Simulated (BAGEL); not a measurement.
# C2H3NO2 (SMILES OC1(O)C=N1) at RI-MP2/def2-SVP (density fitting with qzvpp-jkfit)

What is the energy change on altering one bond length of C2H3NO2 at RI-MP2/def2-SVP (density fitting with qzvpp-jkfit)? 

The calculation is run with BAGEL 1.2.2.

2 further runs of the same task are left out: 1 that didn't finish, 1 set aside as unsound or not needed. Runs told in other sessions of the task aren't counted.

**1. The structure to begin with**

The species is C2H3NO2 (8 atoms), meant as a singlet with charge 0. As SMILES, `OC1(O)C=N1`. The coordinates come from a PBE0-D4/def2-TZVP relaxation. This is one conformer, not always the lowest.

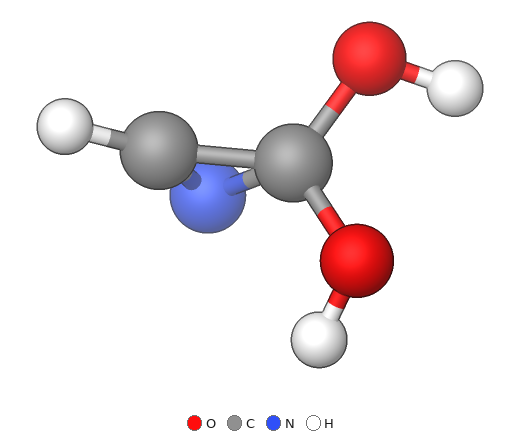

Viewed from a chosen angle; oxygen red, carbon grey, nitrogen blue, hydrogen white.

**2. The energy at RI-MP2/def2-SVP (density fitting with qzvpp-jkfit)**

job.json reads:

```json
{ "bagel": [

{
  "title": "molecule",
  "basis": "svp",
  "df_basis": "qzvpp-jkfit",
  "angstrom": true,
  "geometry": [
    { "atom": "O", "xyz": [   -0.781800,    1.301000,    0.165100 ] },
    { "atom": "C", "xyz": [   -0.024100,    0.179500,    0.013900 ] },
    { "atom": "O", "xyz": [    1.314700,    0.516400,   -0.043500 ] },
    { "atom": "C", "xyz": [   -0.523000,   -1.088900,    0.408200 ] },
    { "atom": "N", "xyz": [   -0.500500,   -0.917000,   -0.848500 ] },
    { "atom": "H", "xyz": [   -0.359400,    2.004800,   -0.340400 ] },
    { "atom": "H", "xyz": [    1.780800,   -0.181800,   -0.513100 ] },
    { "atom": "H", "xyz": [   -0.814700,   -1.871000,    1.102400 ] }
  ]
},
{ "title": "hf" },
{ "title": "mp2", "ncore": 5 }

]}
```

On the command line:

```sh
BAGEL_NUM_THREADS=1 BAGEL job.json > job.out
```

The log of the run:

```text
* using 1 threads per process

  ===============================================================
  ===============================================================

  *** Geometry ***

  { "atom" : "O", "xyz" : [     -1.477388,      2.458534,      0.311994 ] },
  { "atom" : "C", "xyz" : [     -0.045542,      0.339206,      0.026267 ] },
  { "atom" : "O", "xyz" : [      2.484423,      0.975855,     -0.082203 ] },
  { "atom" : "C", "xyz" : [     -0.988327,     -2.057723,      0.771386 ] },
  { "atom" : "N", "xyz" : [     -0.945808,     -1.732879,     -1.603433 ] },
  { "atom" : "H", "xyz" : [     -0.679168,      3.788523,     -0.643263 ] },
  { "atom" : "H", "xyz" : [      3.365224,     -0.343552,     -0.969618 ] },
  { "atom" : "H", "xyz" : [     -1.539560,     -3.535678,      2.083234 ] },

  Number of auxiliary basis functions:      435

  Since a DF basis is specified, we compute 2- and 3-index integrals:
    o Being stored without compression. Storage requirement is 0.025 GB

  Number of basis functions:       85
  Number of electrons      :       38

    * METHOD: MOLECULE                             0.13

  *** RHF ***

  === Nuclear Repulsion ===
   172.3014996828

      * DIIS with orbital gradients will be used.

  === RHF iteration (svp) ===
      0       -281.13022515          0.01934797           0.05
      1       -281.29031763          0.01155165           0.04
      2       -281.35042255          0.00167176           0.04
      3       -281.35217662          0.00072710           0.04
      4       -281.35244249          0.00016736           0.04
      5       -281.35246710          0.00007948           0.04
      6       -281.35247363          0.00003323           0.04
      7       -281.35247566          0.00001005           0.04
      8       -281.35247579          0.00000517           0.04
      9       -281.35247583          0.00000232           0.04
     10       -281.35247583          0.00000080           0.04
     11       -281.35247583          0.00000030           0.04
     12       -281.35247583          0.00000011           0.04
     13       -281.35247583          0.00000004           0.04
     14       -281.35247583          0.00000002           0.04
     15       -281.35247583          0.00000001           0.04
    * SCF iteration converged.

    * Permanent dipole moment:
           (   -0.460846,     0.380508,    -0.243661) a.u.

    * METHOD: HF                                   0.75

  *** RHF ***

  === Nuclear Repulsion ===
   172.3014996828

      * DIIS with orbital gradients will be used.

  === RHF iteration (svp) ===
      0       -281.35247583          0.00000001           0.04
    * SCF iteration converged.

    * Permanent dipole moment:
           (   -0.460846,     0.380508,    -0.243661) a.u.

  === DF-MP2 calculation ===

    * freezing 5 orbitals
    * 3-index integral transformation done
    * assembly done

      MP2 correlation energy:   -0.7882972642      0.03

      MP2 total energy:       -282.1407730968

    * METHOD: MP2                                  0.12

  ===============================================================
```

Run time: 1.3 s. Hardware: 1 thread of Intel Xeon 6975P-C (Granite Rapids), shared host; peak memory 0.1 GiB.

**3. The distorted shape, same level**

mp2.json reads:

```json
{ "bagel": [

{
  "title": "molecule",
  "basis": "svp",
  "df_basis": "qzvpp-jkfit",
  "angstrom": "true",
  "geometry": [
    { "atom": "O", "xyz": [      -2.388351,       0.896722,       0.233980 ] },
    { "atom": "C", "xyz": [      -1.630651,      -0.224778,       0.082780 ] },
    { "atom": "O", "xyz": [       1.314700,       0.516400,      -0.043500 ] },
    { "atom": "C", "xyz": [      -2.129551,      -1.493178,       0.477080 ] },
    { "atom": "N", "xyz": [      -2.107051,      -1.321278,      -0.779620 ] },
    { "atom": "H", "xyz": [      -1.965951,       1.600522,      -0.271520 ] },
    { "atom": "H", "xyz": [       1.780800,      -0.181800,      -0.513100 ] },
    { "atom": "H", "xyz": [      -2.421251,      -2.275278,       1.171280 ] }
  ]
},

{
  "title": "hf",
  "charge": 0
},

{
  "title": "mp2",
  "charge": 0,
  "ncore": 5
}

]}
```

On the command line:

```sh
BAGEL_NUM_THREADS=1 BAGEL mp2.json > mp2.out
```

The log of the run:

```text
* using 1 threads per process

  ===============================================================
  ===============================================================

  *** Geometry ***

  { "atom" : "O", "xyz" : [     -4.513329,      1.694559,      0.442158 ] },
  { "atom" : "C", "xyz" : [     -3.081484,     -0.424769,      0.156432 ] },
  { "atom" : "O", "xyz" : [      2.484423,      0.975855,     -0.082203 ] },
  { "atom" : "C", "xyz" : [     -4.024268,     -2.821697,      0.901551 ] },
  { "atom" : "N", "xyz" : [     -3.981749,     -2.496854,     -1.473268 ] },
  { "atom" : "H", "xyz" : [     -3.715109,      3.024548,     -0.513098 ] },
  { "atom" : "H", "xyz" : [      3.365224,     -0.343552,     -0.969618 ] },
  { "atom" : "H", "xyz" : [     -4.575501,     -4.299652,      2.213398 ] },

  Number of auxiliary basis functions:      435

  Since a DF basis is specified, we compute 2- and 3-index integrals:
    o Being stored without compression. Storage requirement is 0.025 GB

  Number of basis functions:       85
  Number of electrons      :       38

    * METHOD: MOLECULE                             0.13

  *** RHF ***

  === Nuclear Repulsion ===
   144.4121182238

      * DIIS with orbital gradients will be used.

  === RHF iteration (svp) ===
      0       -280.65813611          0.02513729           0.04
      1       -277.79341372          0.06281355           0.04
      2       -280.98291628          0.01106579           0.04
      3       -281.05968485          0.00334017           0.04
      4       -281.07578568          0.00170344           0.04
      5       -281.07884999          0.00178588           0.04
[... 21 lines of this table left out ...]
     27       -281.08173331          0.00000002           0.04
     28       -281.08173331          0.00000001           0.04
    * SCF iteration converged.

    * Permanent dipole moment:
           (    1.890659,     1.092496,    -0.299057) a.u.

    * METHOD: HF                                   1.27

  *** RHF ***

  === Nuclear Repulsion ===
   144.4121182238

      * DIIS with orbital gradients will be used.

  === RHF iteration (svp) ===
      0       -281.08173331          0.00000001           0.04
    * SCF iteration converged.

    * Permanent dipole moment:
           (    1.890660,     1.092496,    -0.299057) a.u.

  === DF-MP2 calculation ===

    * freezing 5 orbitals
    * 3-index integral transformation done
    * assembly done

      MP2 correlation energy:   -0.8582144486      0.03

      MP2 total energy:       -281.9399477597

    * METHOD: MP2                                  0.13

  ===============================================================
```

Wall time 1.9 s (1 thread of Intel Xeon 6975P-C (Granite Rapids), shared host); peak memory 0.1 GiB.

**4. Outcome**

Level: RI-MP2/def2-SVP (density fitting with qzvpp-jkfit), 5 core orbitals frozen.

| quantity | value |
| --- | --- |
| first shape: total energy | -282.14077 Eh |
| first shape: correlation energy (5 core orbitals frozen) | -788.3 mEh |
| distorted shape: total energy | -281.93995 Eh |
| distorted shape: correlation energy (5 core orbitals frozen) | -858.2 mEh |
| energy change with the C2–O3 bond stretched from 1.382 to 3.040 Å | 5.465 eV |

One bond (distorted shape) is far stretched, which a spin-restricted single reference describes badly; perturbation theory on it can break down and give far too much correlation. With the C2–O3 bond stretched from 1.382 to 3.040 Å the energy rises by 5.46 eV (126 kcal/mol). The first shape isn't relaxed at this level, so the change isn't measured from a minimum. A restricted reference can't describe the breaking bond well at this length.
